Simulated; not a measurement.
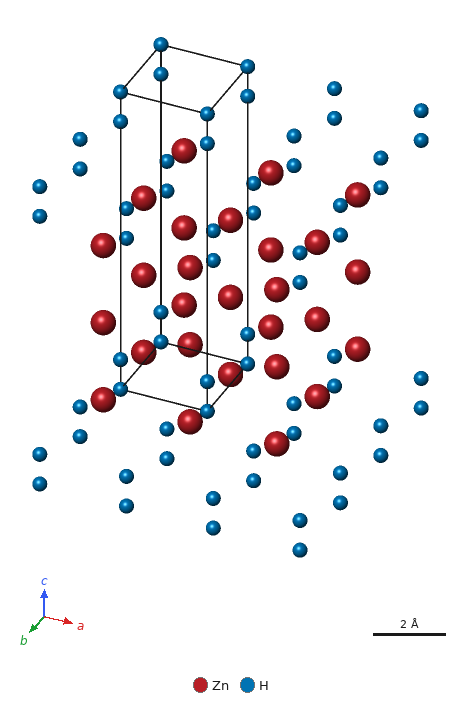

*The structure as given in the input (ball-and-stick view of the cell of the calculation, repeated 3 × 3 × 1, seen at an oblique angle). An atom can appear more than once, as a periodic image.*

## Geometry relaxation, with input and output: ZnH (part 1 of 2)

- system: ZnH (P4/mmm, 6 atoms in the cell)
- method: DFT PBE, scalar-relativistic, plane waves, PAW, no spin polarisation

The structure was made by a generator, so it may or may not be a known phase.

### The input
```yaml
crystal:
  lattice:
    - [2.6715554781, 0.0, 0.0]
    - [0.0, 2.6715554781, 0.0]
    - [0.0, 0.0, 9.9070842497]
  atoms:
    - { symbol: Zn, position: [0.5, 0.5, 0.5] }
    - { symbol: Zn, position: [0.5, 0.5, 0.7593694733] }
    - { symbol: Zn, position: [0.5, 0.5, 0.2406305267] }
    - { symbol: H, position: [0.0, 0.0, 0.9002736445] }
    - { symbol: H, position: [0.0, 0.0, 0.0997263555] }
    - { symbol: H, position: [0.0, 0.0, 0.0] }
basis:
  ecutwfc: 420
kpoints:
  mp_grid: { grid: [14, 14, 4] }
hamiltonian:
  xc: pbe
scf:
  occupations: { method: gaussian, width: 0.1 }
output:
  forces: true
  stress: true
  eigenvalues: true
  write_density: true
  write_potential: true
  elf: true
  volumetric_format: npy
relax:
  adjacent_minimum: "off"
  f_tol: 0.01
  max_steps: 80
  cell: { stress_tol: 0.05 }
```

Machine: 1 thread of AMD EPYC (Zen 5), 16 GiB of memory available, shared host.

Launched with:
```bash
dft run input.yaml --threads 1 --pin off --max-ram 2560MiB --backend cpu --events-out ev --progress --plain --runs-dir out
```

### The program's output
```
Engine: dft, x86_64-unknown-linux-gnu
Pseudopotentials: kind: paw
Pseudopotential: Zn, paw, valence charge 12, recommended cutoff 420 eV (normal), Zn.paw
Pseudopotential: H, paw, valence charge 1, recommended cutoff 420 eV (normal), H.paw
Functional definition: PBE
  parameter kappa = 0.804
  parameter beta = 0.06672455060314922
  exchange = pbe_x(kappa = kappa, mu = beta*pi^2/3)
  correlation = pbe_c(beta = beta)
Crystal: 6 atoms, lattice volume = 70.709 Å³
Basis set: ecut = 420 eV, 1381 PW (Γ), exchange–correlation on 36×36×144 points (8 copies of the dense FFT grid, shifted against one another)
Bands: 26, of which v1, the nominal top of the filled ones, is band 20 counted from 1 (19 counted from 0)
Symmetry: 16 space group operations
Space group: P4/mmm (ITA 123), of the structure as read, at distance tolerance 4.1e-5 Å
k-points: 108 of 784
Non-local potential: Zn, projectors of the file, l = 0: 2, l = 1: 2, l = 2: 3, l = 3: 1
Non-local potential: H, projectors of the file, l = 0: 2, l = 1: 1
PAW form: soft (Blöchl's): semilocal exchange-correlation on the pseudo side does not see the compensation charge
PAW one-centre angular grid: Zn, 590 points (default); XC on 64 Gauss nodes
PAW one-centre angular grid: H, 110 points (default); XC on 64 Gauss nodes
Initial density: superposition of atomic densities (neutral atoms: chi_scale 0, normalization atom), corrected by the library's trained network
Initial wavefunctions: pseudopotential atomic-orbital guess
Functional: x = pbe(κ = 0.804, μ = 0.2195149727645171), c = pbe(β = 0.06672455060314922)
SCF iter   1: F=—  HF=-10002.264788 eV  |F-HF|=—  |Δ(HF+E_count)|=         —  Δρ=6.56e-3  dr2=3.18e-2  ethr=1.77e-3  ⟨swp⟩=6.1  Hψ=12531  notcnv=0  defer=3
preconditioner: auto → LDOS  [metal: Δε(μ)=0.017 eV  Ē_g=11.158 eV  σ=0.100 eV  W_gap=0.10  n_scr=18 (ndim 8)  ℏωp=27.6 eV  f_vac=0.019  D(μ)=1.18/eV (n_scr^D=4)  β→1.0]
SCF iter   2: F=—  HF=-10002.261793 eV  |F-HF|=—  |Δ(HF+E_count)|=   3.00e-3  Δρ=3.80e-3  dr2=8.12e-3  ethr=8.15e-5  ⟨swp⟩=2.0  Hψ=6194  notcnv=0  defer=119
SCF iter   3: F=—  HF=-10002.261935 eV  |F-HF|=—  |Δ(HF+E_count)|=   1.42e-4  Δρ=3.95e-3  dr2=6.09e-3  ethr=2.08e-5  ⟨swp⟩=2.0  Hψ=5165  notcnv=0  defer=119
SCF iter   4: F=—  HF=-10002.258975 eV  |F-HF|=—  |Δ(HF+E_count)|=   2.96e-3  Δρ=1.10e-3  dr2=7.68e-4  ethr=1.56e-5  ⟨swp⟩=2.0  Hψ=5209  notcnv=0  defer=83
SCF iter   5: F=—  HF=-10002.258708 eV  |F-HF|=—  |Δ(HF+E_count)|=   2.67e-4  Δρ=2.45e-4  dr2=3.85e-5  ethr=1.97e-6  ⟨swp⟩=2.1  Hψ=4262  notcnv=0  defer=80
SCF iter   6: F=—  HF=-10002.258694 eV  |F-HF|=—  |Δ(HF+E_count)|=   1.39e-5  Δρ=6.47e-5  dr2=1.83e-6  ethr=9.87e-8  ⟨swp⟩=2.0  Hψ=4483  notcnv=0  defer=80
SCF iter   7: F=-10002.258693 eV  HF=-10002.258693 eV  |F-HF|=3.22e-8  |Δ(HF+E_count)|=   7.77e-7  Δρ=7.92e-6  dr2=2.94e-8  ethr=2.56e-10  ⟨swp⟩=10.9  Hψ=22682  notcnv=0
SCF 1 converged in 7 iterations: F = -10002.258693 eV  dr2 = 2.94e-8
  greatest PAW one-centre occupation: 0.984 electrons in one spin orbital (limit 2), on the Zn atom at site 2 (counted from 0), in its partial waves of l = 2
relax step   1: F+E_penalty+E_count = -10002.25869327 eV  Δ(F+E_penalty+E_count) = +0.000e0 eV  max|allowed force component| = 3.684e-2 eV/Å  Δτ_max = 0.0000 Å  P = -0.002 GPa  Ω = 70.709 Å³  (7 SCF iters, dr2 threshold 1.00e-7 eV, accepted)
Crystal: 6 atoms, lattice volume = 71.350 Å³
Basis set: ecut = 420 eV, 1389 PW (Γ), exchange–correlation on 36×36×144 points (8 copies of the dense FFT grid, shifted against one another)
Initial density: handed on by an earlier stage of this run
Initial wavefunctions: those handed on with the density
iter 1 solved again at ethr=3.80e-6 eV; its pass at ethr=3.10e-3 eV (dr2=1.48e-3 eV) is discarded
SCF iter   1: F=—  HF=-10002.261312 eV  |F-HF|=—  |Δ(HF+E_count)|=         —  Δρ=2.10e-3  dr2=1.44e-3  ethr=3.80e-6  ⟨swp⟩=2.2  Hψ=16746  notcnv=0
preconditioner: auto → LDOS  [metal: Δε(μ)=0.012 eV  Ē_g=11.131 eV  σ=0.100 eV  W_gap=0.07  n_scr=18 (ndim 8)  ℏωp=27.5 eV  f_vac=0.028  D(μ)=1.25/eV (n_scr^D=4)  β→1.0]
SCF iter   2: F=—  HF=-10002.261250 eV  |F-HF|=—  |Δ(HF+E_count)|=   6.18e-5  Δρ=8.02e-4  dr2=8.79e-4  ethr=3.69e-6  ⟨swp⟩=2.0  Hψ=4914  notcnv=0
SCF iter   3: F=—  HF=-10002.261090 eV  |F-HF|=—  |Δ(HF+E_count)|=   1.60e-4  Δρ=3.95e-4  dr2=7.38e-5  ethr=2.25e-6  ⟨swp⟩=2.0  Hψ=4790  notcnv=0
SCF iter   4: F=—  HF=-10002.261056 eV  |F-HF|=—  |Δ(HF+E_count)|=   3.31e-5  Δρ=2.57e-4  dr2=3.38e-5  ethr=1.89e-7  ⟨swp⟩=2.0  Hψ=4869  notcnv=0
SCF iter   5: F=—  HF=-10002.261045 eV  |F-HF|=—  |Δ(HF+E_count)|=   1.18e-5  Δρ=7.19e-5  dr2=2.84e-6  ethr=8.65e-8  ⟨swp⟩=2.0  Hψ=4400  notcnv=0
SCF iter   6: F=-10002.261044 eV  HF=-10002.261044 eV  |F-HF|=1.69e-7  |Δ(HF+E_count)|=   6.19e-7  Δρ=1.58e-5  dr2=1.23e-7  ethr=1.54e-9  ⟨swp⟩=9.9  Hψ=24592  notcnv=0
SCF 2 converged in 6 iterations: F = -10002.261044 eV  dr2 = 1.23e-7
relax step   2: F+E_penalty+E_count = -10002.26104383 eV  Δ(F+E_penalty+E_count) = -2.351e-3 eV  max|allowed force component| = 7.607e-2 eV/Å  Δτ_max = 0.0382 Å  P = -0.325 GPa  Ω = 71.350 Å³  energy of the carried Pulay correction = -5.564e-4 eV  (6 SCF iters, dr2 threshold 6.00e-7 eV, accepted)
Crystal: 6 atoms, lattice volume = 70.856 Å³
iter 1 solved again at ethr=1.41e-6 eV; its pass at ethr=3.10e-3 eV (dr2=5.49e-4 eV) is discarded
SCF iter   1: F=—  HF=-10002.264639 eV  |F-HF|=—  |Δ(HF+E_count)|=         —  Δρ=1.16e-3  dr2=6.52e-4  ethr=1.41e-6  ⟨swp⟩=2.3  Hψ=16446  notcnv=0
preconditioner: auto → LDOS  [metal: Δε(μ)=0.032 eV  Ē_g=11.143 eV  σ=0.100 eV  W_gap=0.17  n_scr=18 (ndim 8)  ℏωp=27.5 eV  f_vac=0.025  D(μ)=1.22/eV (n_scr^D=4)  β→1.0]
SCF iter   2: F=—  HF=-10002.264597 eV  |F-HF|=—  |Δ(HF+E_count)|=   4.19e-5  Δρ=5.41e-4  dr2=2.12e-4  ethr=1.41e-6  ⟨swp⟩=2.0  Hψ=4907  notcnv=0
SCF iter   3: F=—  HF=-10002.264565 eV  |F-HF|=—  |Δ(HF+E_count)|=   3.23e-5  Δρ=4.47e-4  dr2=8.34e-5  ethr=5.42e-7  ⟨swp⟩=2.0  Hψ=4868  notcnv=0
SCF iter   4: F=—  HF=-10002.264527 eV  |F-HF|=—  |Δ(HF+E_count)|=   3.85e-5  Δρ=8.84e-5  dr2=1.16e-5  ethr=2.14e-7  ⟨swp⟩=2.0  Hψ=4485  notcnv=0
SCF iter   5: F=—  HF=-10002.264524 eV  |F-HF|=—  |Δ(HF+E_count)|=   2.03e-6  Δρ=2.41e-5  dr2=6.62e-7  ethr=2.98e-8  ⟨swp⟩=2.0  Hψ=4825  notcnv=0
SCF iter   6: F=-10002.264524 eV  HF=-10002.264525 eV  |F-HF|=1.06e-7  |Δ(HF+E_count)|=   1.37e-8  Δρ=1.22e-5  dr2=7.21e-8  ethr=1.54e-9  ⟨swp⟩=9.7  Hψ=21318  notcnv=0
SCF 3 converged in 6 iterations: F = -10002.264524 eV  dr2 = 7.21e-8
relax step   3: F+E_penalty+E_count = -10002.26452440 eV  Δ(F+E_penalty+E_count) = -3.481e-3 eV  max|allowed force component| = 1.724e-2 eV/Å  Δτ_max = 0.0192 Å  P = -0.044 GPa  Ω = 70.856 Å³  energy of the carried Pulay correction = -1.283e-4 eV  (6 SCF iters, dr2 threshold 6.00e-7 eV, accepted)
Crystal: 6 atoms, lattice volume = 70.737 Å³
iter 1 solved again at ethr=7.28e-8 eV; its pass at ethr=3.10e-3 eV (dr2=2.84e-5 eV) is discarded
SCF iter   1: F=—  HF=-10002.264732 eV  |F-HF|=—  |Δ(HF+E_count)|=         —  Δρ=1.93e-4  dr2=3.17e-5  ethr=7.28e-8  ⟨swp⟩=2.8  Hψ=14998  notcnv=0
preconditioner: auto → LDOS  [metal: Δε(μ)=0.014 eV  Ē_g=11.156 eV  σ=0.100 eV  W_gap=0.08  n_scr=18 (ndim 8)  ℏωp=27.6 eV  f_vac=0.026  D(μ)=1.23/eV (n_scr^D=4)  β→1.0]
SCF iter   2: F=—  HF=-10002.264727 eV  |F-HF|=—  |Δ(HF+E_count)|=   5.16e-6  Δρ=2.61e-4  dr2=2.62e-5  ethr=7.28e-8  ⟨swp⟩=2.0  Hψ=4914  notcnv=0
SCF iter   3: F=—  HF=-10002.264715 eV  |F-HF|=—  |Δ(HF+E_count)|=   1.18e-5  Δρ=9.87e-5  dr2=3.85e-6  ethr=6.71e-8  ⟨swp⟩=2.0  Hψ=4872  notcnv=0
SCF iter   4: F=—  HF=-10002.264713 eV  |F-HF|=—  |Δ(HF+E_count)|=   2.27e-6  Δρ=1.64e-5  dr2=1.66e-7  ethr=9.86e-9  ⟨swp⟩=2.0  Hψ=4514  notcnv=0
SCF iter   5: F=-10002.264713 eV  HF=-10002.264713 eV  |F-HF|=1.51e-8  |Δ(HF+E_count)|=   6.09e-8  Δρ=4.79e-6  dr2=1.06e-8  ethr=7.03e-11  ⟨swp⟩=6.5  Hψ=18717  notcnv=0
SCF 4 converged in 5 iterations: F = -10002.264713 eV  dr2 = 1.06e-8
relax step   4: F+E_penalty+E_count = -10002.26471308 eV  Δ(F+E_penalty+E_count) = -1.887e-4 eV  max|allowed force component| = 1.344e-3 eV/Å  Δτ_max = 0.0008 Å  P = +0.009 GPa  Ω = 70.737 Å³  energy of the carried Pulay correction = -2.447e-5 eV  (5 SCF iters, dr2 threshold 2.74e-8 eV, accepted)
Initial wavefunctions: pseudopotential atomic-orbital guess (no wavefunctions were taken with the density)
iter 1 solved again at ethr=1.46e-7 eV; its pass at ethr=3.10e-3 eV (dr2=5.70e-5 eV) is discarded
SCF iter   1: F=—  HF=-10002.264422 eV  |F-HF|=—  |Δ(HF+E_count)|=         —  Δρ=1.91e-4  dr2=6.73e-7  ethr=1.46e-7  ⟨swp⟩=3.0  Hψ=20326  notcnv=0
preconditioner: auto → LDOS  [metal: Δε(μ)=0.014 eV  Ē_g=11.158 eV  σ=0.100 eV  W_gap=0.08  n_scr=18 (ndim 8)  ℏωp=27.6 eV  f_vac=0.026  D(μ)=1.23/eV (n_scr^D=4)  β→1.0]
SCF iter   2: F=—  HF=-10002.264752 eV  |F-HF|=—  |Δ(HF+E_count)|=   3.29e-4  Δρ=1.19e-5  dr2=5.73e-8  ethr=1.73e-9  ⟨swp⟩=2.0  Hψ=4921  notcnv=0
SCF iter   3: F=—  HF=-10002.264752 eV  |F-HF|=—  |Δ(HF+E_count)|=   4.97e-8  Δρ=1.92e-5  dr2=1.55e-7  ethr=1.47e-10  ⟨swp⟩=2.0  Hψ=4920  notcnv=0
SCF iter   4: F=—  HF=-10002.264752 eV  |F-HF|=—  |Δ(HF+E_count)|=   7.13e-8  Δρ=5.29e-7  dr2=2.14e-10  ethr=1.47e-10  ⟨swp⟩=2.0  Hψ=4864  notcnv=0
SCF iter   5: F=—  HF=-10002.264752 eV  |F-HF|=—  |Δ(HF+E_count)|=  1.58e-10  Δρ=4.24e-7  dr2=1.22e-10  ethr=1.00e-12  ⟨swp⟩=6.4  Hψ=14099  notcnv=0
SCF iter   6: F=-10002.264752 eV  HF=-10002.264752 eV  |F-HF|=2.91e-11  |Δ(HF+E_count)|=  3.82e-11  Δρ=2.18e-7  dr2=1.77e-11  ethr=1.00e-12  ⟨swp⟩=4.8  Hψ=14603  notcnv=0
SCF 5 converged in 6 iterations: F = -10002.264752 eV  dr2 = 1.77e-11
relax step   5: F+E_penalty+E_count = -10002.26475168 eV  Δ(F+E_penalty+E_count) = -3.860e-5 eV  max|allowed force component| = 2.220e-3 eV/Å  Δτ_max = 0.0000 Å  P = +0.012 GPa  Ω = 70.737 Å³  stress off target by 3.71e-2 GPa  SCF on the basis re-selected at this cell (its energy is not comparable with the rows above)  (6 SCF iters)
```

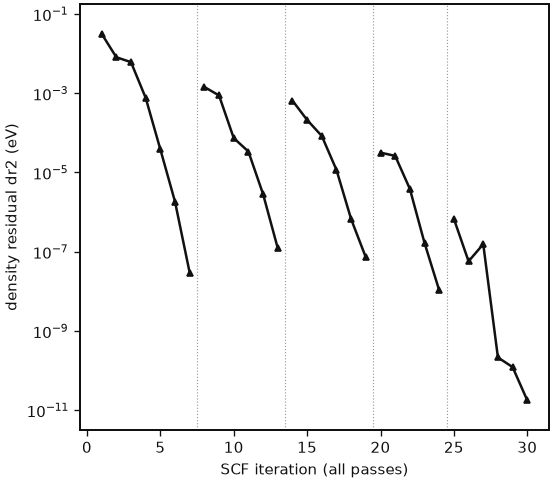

*Convergence of the self-consistent field: density residual dr2 against the SCF iteration. The dotted lines part the SCF passes of the relaxation: geometry steps, rejected trials and re-solves on a re-selected basis.*

The 5 passes take 5 to 7 iterations each, 30 in all.

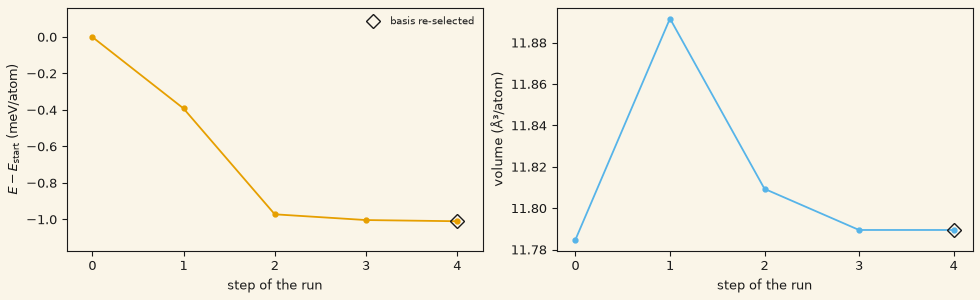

*Progress of the relaxation, step by step (the first geometry is step 0 here and step 1 in the log).*

Timing: the PBE cell relaxation behind this (6 atoms in its input) needed 17 s of wall time on one thread of AMD EPYC 9R45 (Zen 5). The machine was shared, and the program was a development build.
